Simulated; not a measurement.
## Run report: Ca$_{2}$H$_{3}$, geometry relaxation

The run: geometry relaxation of Ca$_{2}$H$_{3}$ (C2/m, 5 atoms in the cell). Method and program: DFT PBE, scalar-relativistic, plane waves, PAW, no spin polarisation.

The structure was made by a generator, so it may or may not be a known phase. Figures and captions count atoms from 1; the log counts them from 0 in places.

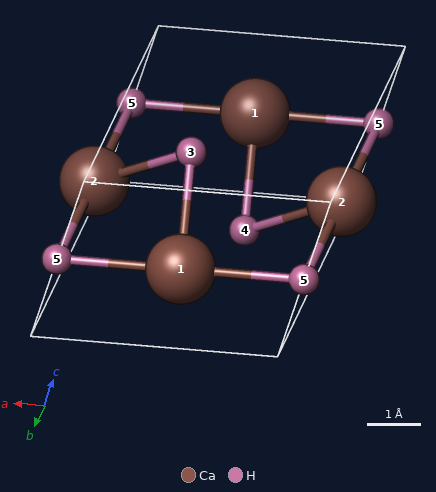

The input geometry (ball-and-stick view of the cell of the calculation, seen at an oblique angle; atoms are numbered from 1 in the order of the input). An atom can appear more than once, as a periodic image.

Input:
```yaml
crystal:
  lattice:
    - [3.5551992038, -3.2178145494, 0.0]
    - [3.5551992038, 3.2178145494, 0.0]
    - [-1.3945395769, 0.0, 3.1427067643]
  atoms:
    - { symbol: Ca, position: [0.5, 0.0, 0.5] }
    - { symbol: Ca, position: [0.0, 0.5, 0.5] }
    - { symbol: H, position: [0.6456260665, 0.6456260665, 0.8799379985] }
    - { symbol: H, position: [0.3543739335, 0.3543739335, 0.1200620015] }
    - { symbol: H, position: [0.0, 0.0, 0.5] }
basis:
  ecutwfc: 420
kpoints:
  mp_grid: { grid: [4, 4, 6] }
hamiltonian:
  xc: pbe
scf:
  occupations: { method: gaussian, width: 0.1 }
  lower_state_search: "off"
output:
  forces: true
  stress: true
  eigenvalues: true
relax:
  adjacent_minimum: "off"
  f_tol: 0.04
  max_steps: 70
  cell: { stress_tol: 0.4 }
```

Machine: 1 thread of Arm Neoverse N1, 60 GiB of memory available, shared host.

Launched with:
```bash
dft run input.yaml --threads 1 --pin off --max-ram 2560MiB --backend cpu --events-out ev --progress --plain --runs-dir out
```

Log:
```
Engine: dft, aarch64-unknown-linux-gnu
Pseudopotentials: kind: paw
Pseudopotential: Ca, paw, valence charge 10, recommended cutoff 420 eV (normal), Ca.paw
Pseudopotential: H, paw, valence charge 1, recommended cutoff 420 eV (normal), H.paw
Functional definition: PBE
  parameter kappa = 0.804
  parameter beta = 0.06672455060314922
  exchange = pbe_x(kappa = kappa, mu = beta*pi^2/3)
  correlation = pbe_c(beta = beta)
Crystal: 5 atoms, lattice volume = 71.905 Å³
Basis set: ecut = 420 eV, 1405 PW (Γ), exchange–correlation on 72×72×48 points (8 copies of the dense FFT grid, shifted against one another)
Bands: 17, of which v1, the nominal top of the filled ones, is band 12 counted from 1 (11 counted from 0)
Symmetry: 4 space group operations
Space group: C2/m (ITA 12), of the structure as read, at distance tolerance 4.2e-5 Å
k-points: 34 of 96
Non-local potential: Ca, projectors of the file, l = 0: 3, l = 1: 2, l = 2: 2
Non-local potential: H, projectors of the file, l = 0: 2, l = 1: 1
PAW form: soft (Blöchl's): semilocal exchange-correlation on the pseudo side does not see the compensation charge
PAW one-centre angular grid: Ca, 110 points (default); XC on 64 Gauss nodes
PAW one-centre angular grid: H, 110 points (default); XC on 64 Gauss nodes
Initial density: superposition of atomic densities (neutral atoms: chi_scale 0, normalization atom), corrected by the library's trained network
Initial wavefunctions: pseudopotential atomic-orbital guess
Functional: x = pbe(κ = 0.804, μ = 0.2195149727645171), c = pbe(β = 0.06672455060314922)
SCF iter   1: F=—  HF=-3682.464826 eV  |F-HF|=—  |Δ(HF+E_count)|=         —  Δρ=4.19e-3  dr2=2.10e-2  ethr=1.77e-3  ⟨swp⟩=7.9  Hψ=3699  notcnv=0
preconditioner: auto → Kerker (q_TF=auto, 2.256 Å⁻¹)  [metal: Δε(μ)=0.028 eV  Ē_g=5.805 eV  σ=0.100 eV  W_gap=0.15  n_scr=16 (ndim 8)  ℏωp=11.6 eV  f_vac=0.000  D(μ)=1.66/eV (n_scr^D=10)]
SCF iter   2: F=—  HF=-3682.462532 eV  |F-HF|=—  |Δ(HF+E_count)|=   2.29e-3  Δρ=2.70e-3  dr2=9.87e-3  ethr=9.13e-5  ⟨swp⟩=1.0  Hψ=850  notcnv=0  defer=1
SCF iter   3: F=—  HF=-3682.460839 eV  |F-HF|=—  |Δ(HF+E_count)|=   1.69e-3  Δρ=6.69e-4  dr2=8.00e-4  ethr=4.29e-5  ⟨swp⟩=2.3  Hψ=709  notcnv=0  defer=1
SCF iter   4: F=—  HF=-3682.460743 eV  |F-HF|=—  |Δ(HF+E_count)|=   9.63e-5  Δρ=2.03e-4  dr2=4.38e-5  ethr=3.48e-6  ⟨swp⟩=2.2  Hψ=683  notcnv=0  defer=1
SCF iter   5: F=—  HF=-3682.460751 eV  |F-HF|=—  |Δ(HF+E_count)|=   8.80e-6  Δρ=4.76e-5  dr2=3.24e-6  ethr=1.91e-7  ⟨swp⟩=2.1  Hψ=704  notcnv=0  defer=7
SCF iter   6: F=—  HF=-3682.460752 eV  |F-HF|=—  |Δ(HF+E_count)|=   1.84e-7  Δρ=1.31e-5  dr2=1.96e-7  ethr=1.41e-8  ⟨swp⟩=2.1  Hψ=681  notcnv=0  defer=7
SCF iter   7: F=-3682.460752 eV  HF=-3682.460752 eV  |F-HF|=1.29e-9  |Δ(HF+E_count)|=   4.31e-8  Δρ=2.99e-6  dr2=7.77e-9  ethr=4.35e-10  ⟨swp⟩=7.6  Hψ=2703  notcnv=0
SCF 1 converged in 7 iterations: F = -3682.460752 eV  dr2 = 7.77e-9
  greatest PAW one-centre occupation: 0.995 electrons in one spin orbital (limit 2), on the Ca atom at site 0 (counted from 0), in its partial waves of l = 0
relax step   1: F+E_penalty+E_count = -3682.46075157 eV  Δ(F+E_penalty+E_count) = +0.000e0 eV  max|allowed force component| = 2.659e-2 eV/Å  Δτ_max = 0.0000 Å  P = -0.088 GPa  Ω = 71.905 Å³  (7 SCF iters, dr2 threshold 1.00e-7 eV, accepted)
Crystal: 5 atoms, lattice volume = 71.809 Å³
Basis set: ecut = 420 eV, 1377 PW (Γ), exchange–correlation on 72×72×48 points (8 copies of the dense FFT grid, shifted against one another)
Initial density: handed on by an earlier stage of this run
Initial wavefunctions: those handed on with the density
iter 1 solved again at ethr=1.70e-5 eV; its pass at ethr=3.10e-3 eV (dr2=3.90e-3 eV) is discarded
SCF iter   1: F=—  HF=-3682.460140 eV  |F-HF|=—  |Δ(HF+E_count)|=         —  Δρ=1.96e-3  dr2=4.01e-3  ethr=1.70e-5  ⟨swp⟩=1.8  Hψ=4498  notcnv=0
preconditioner: auto → Kerker (q_TF=auto, 2.257 Å⁻¹)  [metal: Δε(μ)=0.048 eV  Ē_g=5.778 eV  σ=0.100 eV  W_gap=0.27  n_scr=16 (ndim 8)  ℏωp=11.6 eV  f_vac=0.000  D(μ)=1.67/eV (n_scr^D=10)]
SCF iter   2: F=—  HF=-3682.459633 eV  |F-HF|=—  |Δ(HF+E_count)|=   5.08e-4  Δρ=1.24e-3  dr2=1.85e-3  ethr=1.70e-5  ⟨swp⟩=1.0  Hψ=578  notcnv=0
SCF iter   3: F=—  HF=-3682.459167 eV  |F-HF|=—  |Δ(HF+E_count)|=   4.66e-4  Δρ=2.05e-4  dr2=4.46e-5  ethr=8.03e-6  ⟨swp⟩=2.2  Hψ=671  notcnv=0
SCF iter   4: F=—  HF=-3682.459173 eV  |F-HF|=—  |Δ(HF+E_count)|=   6.45e-6  Δρ=5.18e-5  dr2=2.52e-6  ethr=1.94e-7  ⟨swp⟩=2.4  Hψ=841  notcnv=0
SCF iter   5: F=-3682.459174 eV  HF=-3682.459174 eV  |F-HF|=5.81e-9  |Δ(HF+E_count)|=   5.36e-7  Δρ=1.11e-5  dr2=1.43e-7  ethr=2.17e-9  ⟨swp⟩=5.3  Hψ=2615  notcnv=0
SCF 2 converged in 5 iterations: F = -3682.459174 eV  dr2 = 1.43e-7
  greatest PAW one-centre occupation: 0.995 electrons in one spin orbital (limit 2), on the Ca atom at site 1 (counted from 0), in its partial waves of l = 0
relax step   2: F+E_penalty+E_count = -3682.45917389 eV  Δ(F+E_penalty+E_count) = +1.578e-3 eV  max|allowed force component| = 2.882e-2 eV/Å  Δτ_max = 0.0160 Å  P = +0.107 GPa  Ω = 71.809 Å³  energy of the carried Pulay correction = +3.203e-5 eV  (5 SCF iters, dr2 threshold 5.00e-7 eV, rejected (line search))
Crystal: 5 atoms, lattice volume = 71.879 Å³
Basis set: ecut = 420 eV, 1389 PW (Γ), exchange–correlation on 72×72×48 points (8 copies of the dense FFT grid, shifted against one another)
iter 1 solved again at ethr=5.82e-6 eV; its pass at ethr=3.10e-3 eV (dr2=1.34e-3 eV) is discarded
SCF iter   1: F=—  HF=-3682.465553 eV  |F-HF|=—  |Δ(HF+E_count)|=         —  Δρ=1.10e-3  dr2=1.31e-3  ethr=5.82e-6  ⟨swp⟩=2.3  Hψ=4380  notcnv=0
preconditioner: auto → none  [insulator: Δε(μ)=0.113 eV  Ē_g=5.776 eV  σ=0.100 eV  W_gap=0.53  n_scr=16 (ndim 8)  ℏωp=11.6 eV  f_vac=0.000  D(μ)=1.58/eV (n_scr^D=10)  ε∞_Penn≈5.0]
SCF iter   2: F=—  HF=-3682.465248 eV  |F-HF|=—  |Δ(HF+E_count)|=   3.04e-4  Δρ=4.29e-4  dr2=1.40e-4  ethr=5.68e-6  ⟨swp⟩=1.8  Hψ=628  notcnv=0
SCF iter   3: F=—  HF=-3682.465231 eV  |F-HF|=—  |Δ(HF+E_count)|=   1.71e-5  Δρ=9.32e-5  dr2=3.75e-6  ethr=6.10e-7  ⟨swp⟩=2.2  Hψ=670  notcnv=0
SCF iter   4: F=—  HF=-3682.465233 eV  |F-HF|=—  |Δ(HF+E_count)|=   2.18e-6  Δρ=2.99e-5  dr2=2.39e-7  ethr=1.63e-8  ⟨swp⟩=2.3  Hψ=776  notcnv=0
SCF iter   5: F=—  HF=-3682.465234 eV  |F-HF|=—  |Δ(HF+E_count)|=   2.70e-7  Δρ=3.31e-6  dr2=4.05e-9  ethr=1.04e-9  ⟨swp⟩=2.0  Hψ=729  notcnv=0
SCF iter   6: F=-3682.465234 eV  HF=-3682.465234 eV  |F-HF|=1.00e-11  |Δ(HF+E_count)|=   3.39e-9  Δρ=4.50e-7  dr2=1.31e-10  ethr=1.39e-11  ⟨swp⟩=4.1  Hψ=1852  notcnv=0
SCF 3 converged in 6 iterations: F = -3682.465234 eV  dr2 = 1.31e-10
relax step   3: F+E_penalty+E_count = -3682.46523363 eV  Δ(F+E_penalty+E_count) = -4.482e-3 eV  max|allowed force component| = 2.028e-3 eV/Å  Δτ_max = 0.0081 Å  P = -0.027 GPa  Ω = 71.879 Å³  energy of the carried Pulay correction = +8.449e-6 eV  (6 SCF iters, accepted)
Basis set: ecut = 420 eV, 1389 PW (Γ), exchange–correlation on 64×64×48 points (8 copies of the dense FFT grid, shifted against one another)
Initial wavefunctions: pseudopotential atomic-orbital guess (no wavefunctions were taken with the density)
iter 1 solved again at ethr=5.51e-8 eV; its pass at ethr=3.10e-3 eV (dr2=1.27e-5 eV) is discarded
SCF iter   1: F=—  HF=-3682.465236 eV  |F-HF|=—  |Δ(HF+E_count)|=         —  Δρ=4.78e-5  dr2=6.42e-8  ethr=5.51e-8  ⟨swp⟩=3.2  Hψ=5272  notcnv=0
preconditioner: auto → none  [insulator: Δε(μ)=0.115 eV  Ē_g=5.778 eV  σ=0.100 eV  W_gap=0.55  n_scr=16 (ndim 8)  ℏωp=11.6 eV  f_vac=0.000  D(μ)=1.56/eV (n_scr^D=8)  ε∞_Penn≈5.0]
SCF iter   2: F=—  HF=-3682.465236 eV  |F-HF|=—  |Δ(HF+E_count)|=   2.94e-7  Δρ=2.41e-5  dr2=1.66e-8  ethr=2.79e-10  ⟨swp⟩=2.1  Hψ=959  notcnv=0
SCF iter   3: F=-3682.465240 eV  HF=-3682.465240 eV  |F-HF|=3.50e-11  |Δ(HF+E_count)|=   3.69e-6  Δρ=6.63e-7  dr2=1.81e-10  ethr=1.39e-11  ⟨swp⟩=3.2  Hψ=2193  notcnv=0
SCF 4 converged in 3 iterations: F = -3682.465240 eV  dr2 = 1.81e-10
relax step   4: F+E_penalty+E_count = -3682.46523973 eV  Δ(F+E_penalty+E_count) = -6.106e-6 eV  max|allowed force component| = 2.027e-3 eV/Å  Δτ_max = 0.0000 Å  P = -0.027 GPa  Ω = 71.879 Å³  stress off target by 3.97e-2 GPa  SCF on the basis re-selected at this cell (its energy is not comparable with the rows above)  (3 SCF iters)
```

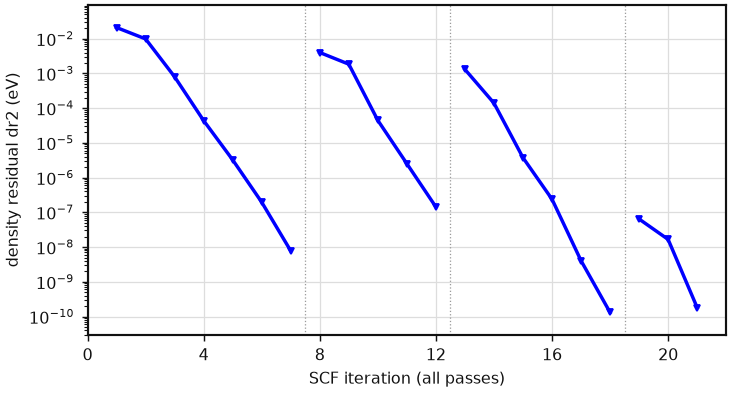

Convergence of the self-consistent field: density residual dr2 against the SCF iteration. The dotted lines part the SCF passes of the relaxation: geometry steps, rejected trials and re-solves on a re-selected basis. The passes take 7, 5, 6 and 3 iterations.

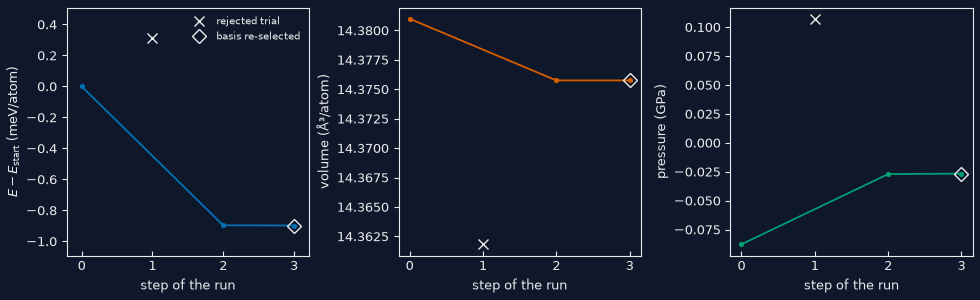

Progress of the relaxation, step by step (the first geometry is step 0 here and step 1 in the log).

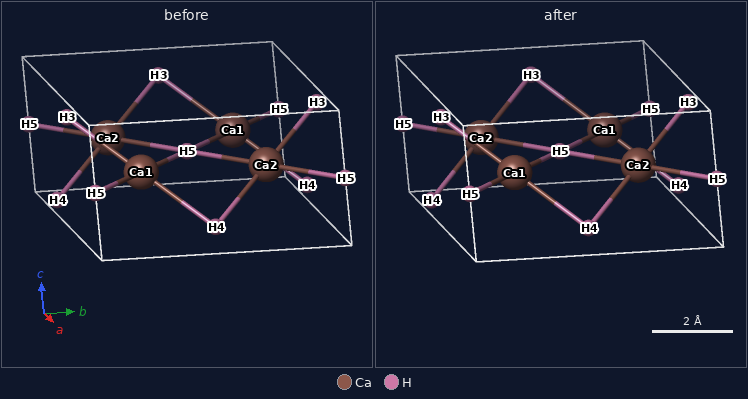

Before (left) and after (right) the relaxation, at one scale (ball-and-stick view of the cell 2 times as large as that of the calculation, set on its symmetry axes, seen slightly off an axis). The largest moves relative to the cell, 0.008 Å, are those of H3 and H4. Ca stays in place. The drawn cell changes at constant volume: a 7.110 → 7.144 Å (+0.5 %), b 6.436 → 6.366 Å (−1.1 %), c 3.438 → 3.467 Å (+0.8 %), β 113.9° → 114.2°. Distances before and after: Ca1–H5 2.398 → 2.392 Å. The space group stays C2/m (No. 12). Over 2 geometry steps the energy falls by 0.9 meV per atom. Largest force component: 0.027 eV/Å at the start, 0.002 eV/Å at the end. The pressure goes from −0.09 to −0.03 GPa. The line search rejected the trial step at point 1 (counted from 0) and went back. A last SCF at the same geometry on a re-selected plane-wave basis shifts the energy by next to nothing (0.0 meV per atom). (Atoms are counted from 1 in the order of the input.)

```
basis re-selected at this cell: Δ(F+E_penalty+E_count) = -6.106e-6 eV, ΔP = +0.000 GPa vs the last step (what re-selecting the basis moved, of the pressure what is left beyond the Pulay correction that the steps carried, after the strain that the cell walked since its last selection, with what the two solves' SCF thresholds leave and, on support functions, any second-order correction that the steps lacked; it is no measure of the basis error at this ecutwfc). The dense FFT grid was sized anew with the basis: this SCF ran on 32×32×24 points, the steps before it on 36×36×24, so part of this shift can come from that change (see relax.cell in the input reference). This SCF's stress stands 3.97e-2 GPa from its target on what of the cell is left free (relax.cell.stress_tol is 4.00e-1 GPa) and its largest allowed force component is 2.03e-3 eV/Å (relax.f_tol is 4.00e-2 eV/Å): within both
SCF converged after 3 iterations
Free energy (F): -3682.465240 eV
Harris-Foulkes:  -3682.465240 eV  (|F-HF|=3.50e-11)
Internal energy: -3682.457432 eV  (E = F + TS)
E sigma→0 (E₀):  -3682.461336 eV
Entropy (-TS):   -0.007808 eV (-1.562 meV/atom)
Fermi energy:    7.157713 eV
--- Per-component energies (eV) ---
  E_band       = -310.143259
  E_kinetic    = 596.696980
  E_local      = -1551.620349  (includes V_loc(G=0)·N_el)
  E_nonlocal   = 131.464302
  E_hartree    = 510.999359
  E_xc         = -301.904669
  E_vxc        = -377.873467  (∫ρ·V_xc dr)
  E_paw        = -1718.069924  (= ΣΔE_a)
  E_vpaw       = -130.805583  (= ΣTr[D̂ρ^β])
  E_aug_tail   = -0.003385  (compensation charges beyond the density's cutoff)
  E_ewald      = -1350.019746
  E_smearing   = -0.007808  (= −TS)
  E_closure    = -0.000000  (closes the sum)
  Σ components = -3682.465240   (vs F -3682.465240, Δ=0.00e0)
--- Forces (eV/Å), atoms counted from 1 ---
  atom   1  Ca     0.00000000    -0.00000000     0.00000000
  atom   2  Ca     0.00000000     0.00000000     0.00000000
  atom   3  H     -0.00111786    -0.00000000    -0.00202691
  atom   4  H      0.00111786     0.00000000     0.00202691
  atom   5  H      0.00000000     0.00000000     0.00000000
  max |Σ_I F_I| component: 1.58e-30 eV/Å
--- Stress (GPa, compression-positive) ---
       -0.025674      -0.000000      -0.006022
       -0.000000      -0.017073      -0.000000
       -0.006022      -0.000000      -0.037127
  P = ⅓ Tr σ = -0.0266 GPa (-0.266 kbar)
--- Band table (eV; the first three rows and the last of 34) ---
  k-point 0: bands = ["-34.9861", "-34.9051", "-16.2855", "-16.0501", "-15.9000", "-15.8180", "-15.8124", "-15.7814", "-0.3963", "2.5487", "4.4233", "7.4716", "7.4875", "8.0647", "9.0793", "9.5722", "9.6131"]
  k-point 1: bands = ["-34.9787", "-34.9014", "-16.2778", "-16.0288", "-15.9447", "-15.8663", "-15.8569", "-15.7747", "0.0234", "2.5001", "4.1400", "7.6494", "7.8517", "7.9660", "8.8431", "9.5665", "9.7024"]
  k-point 2: bands = ["-34.9640", "-34.8939", "-16.2625", "-16.0772", "-16.0087", "-15.9501", "-15.8874", "-15.7605", "1.1344", "2.2394", "3.6173", "7.5995", "7.8000", "7.9488", "9.2315", "10.1429", "10.5314"]
  k-point 33: bands = ["-34.9473", "-34.8987", "-16.2746", "-16.1409", "-16.0619", "-15.9950", "-15.8574", "-15.7388", "2.2216", "2.4402", "4.4661", "5.6702", "7.4320", "7.5141", "8.8734", "9.8353", "10.1748"]
--- Relaxed structure (3 steps of the walk, 2 accepted, 1 SCFs on fresh bases) ---
  F+E_penalty+E_count = -3682.46523973 eV   max|allowed force component| = 2.027e-3 eV/Å   (the final SCF, on the basis selected at the relaxed cell)
  cell:  # Å, volume = 71.8788 Å³
    - [3.57210675780624, -3.1827531050384827, -0.01280181126798335]
    - [3.57210675780624, 3.1827531050384827, -0.01280181126798335]
    - [-1.4124881047938112, -4.511909372828346e-34, 3.1661990979388075]
  atoms:
    - { symbol: Ca, position: [0.5, -6.938893903907228e-17, 0.5000000000000001] }
    - { symbol: Ca, position: [-6.938893903907228e-17, 0.5, 0.5000000000000001] }
    - { symbol: H, position: [0.6468656771408519, 0.6468656771408519, 0.8810502354009874] }
    - { symbol: H, position: [0.3531343228591482, 0.3531343228591482, 0.1189497645990129] }
    - { symbol: H, position: [0.0, 0.0, 0.5000000000000001] }
```

Trajectory as extended XYZ (Å, eV, eV/Å), 4 frames, from step=1 to step=4:
```
5
Lattice="3.5552 -3.2178 0.0000 3.5552 3.2178 0.0000 -1.3945 0.0000 3.1427" Properties=species:S:1:pos:R:3:forces:R:3 step=1 energy=-3682.46075 pressure_GPa=-0.09
Ca    1.0803   -1.6089    1.5714    0.0000   0.0000   0.0000
Ca    1.0803    1.6089    1.5714    0.0000   0.0000   0.0000
H     3.3636    0.0000    2.7654    0.0266   0.0000   0.0058
H     2.3523    0.0000    0.3773   -0.0266   0.0000  -0.0058
H    -0.6973    0.0000    1.5714    0.0000   0.0000   0.0000
5
Lattice="3.5882 -3.1416 -0.0163 3.5882 3.1416 -0.0163 -1.4219 0.0000 3.1916" Properties=species:S:1:pos:R:3:forces:R:3 step=2 energy=-3682.45917 pressure_GPa=0.11 accepted=F
Ca    1.0831   -1.5708    1.5876    0.0000   0.0000   0.0000
Ca    1.0831    1.5708    1.5876    0.0000   0.0000   0.0000
H     3.3969    0.0000    2.7937   -0.0288   0.0000  -0.0008
H     2.3576    0.0000    0.3652    0.0288   0.0000   0.0008
H    -0.7110    0.0000    1.5958    0.0000   0.0000   0.0000
5
Lattice="3.5721 -3.1828 -0.0128 3.5721 3.1828 -0.0128 -1.4125 0.0000 3.1662" Properties=species:S:1:pos:R:3:forces:R:3 step=3 energy=-3682.46523 pressure_GPa=-0.03
Ca    1.0798   -1.5914    1.5767    0.0000   0.0000   0.0000
Ca    1.0798    1.5914    1.5767    0.0000   0.0000   0.0000
H     3.3769    0.0000    2.7730   -0.0011   0.0000  -0.0020
H     2.3549    0.0000    0.3676    0.0011   0.0000   0.0020
H    -0.7062    0.0000    1.5831    0.0000   0.0000   0.0000
5
Lattice="3.5721 -3.1828 -0.0128 3.5721 3.1828 -0.0128 -1.4125 0.0000 3.1662" Properties=species:S:1:pos:R:3:forces:R:3 step=4 energy=-3682.46524 pressure_GPa=-0.03
Ca    1.0798   -1.5914    1.5767    0.0000   0.0000   0.0000
Ca    1.0798    1.5914    1.5767    0.0000   0.0000   0.0000
H     3.3769    0.0000    2.7730   -0.0011   0.0000  -0.0020
H     2.3549    0.0000    0.3676    0.0011   0.0000   0.0020
H    -0.7062    0.0000    1.5831    0.0000   0.0000   0.0000
```

Results in brief:

```tsv
quantity	value
outcome	converged
space group (tolerance 0.01 Å)	C2/m (12)
electrons treated	23
free energy	−3682.4652 eV
Fermi energy	7.158 eV
gap on the k-point mesh	none (metallic)
pressure	−0.03 GPa
final volume	71.88 Å³
largest force (length of the vector) at the end	0.002 eV/Å
final cell	a = 4.784 Å, b = 4.784 Å, c = 3.467 Å, α = 107.86°, β = 107.86°, γ = 83.40°
wall time	17 s
peak memory	0.33 GiB
```
